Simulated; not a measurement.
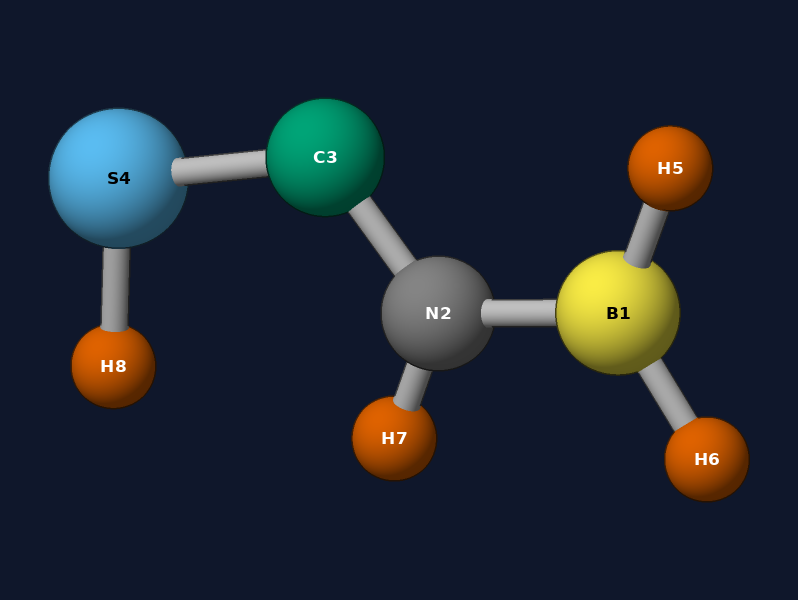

The questions are on Mulliken charges. The geometry was computed by an optimisation with PBE0-D4/def2-TZVP. No frequency run is at hand to confirm it as a minimum. Method: RKS PBE0-D4/def2-TZVP.

**Which atom carries the highest charge (most positive or least negative)?**

H7 (0.18 e).

**And the lowest?**

N2 (−0.27 e).

Give the Mulliken charges atom by atom.

```
atom  value (e)
  B1       0.02
  N2      −0.27
  C3      −0.02
  S4      −0.05
  H5       0.04
  H6       0.01
  H7       0.18
  H8       0.09
```

Mulliken values depend strongly on the basis set and can even reverse the polarity of a bond.

Time and hardware: the PBE0-D4/def2-TZVP run behind this (8 atoms in its input) needed 17 s of wall time on 2 threads of Arm Neoverse V1. The host was shared, so the time is rough. The program was a development build.
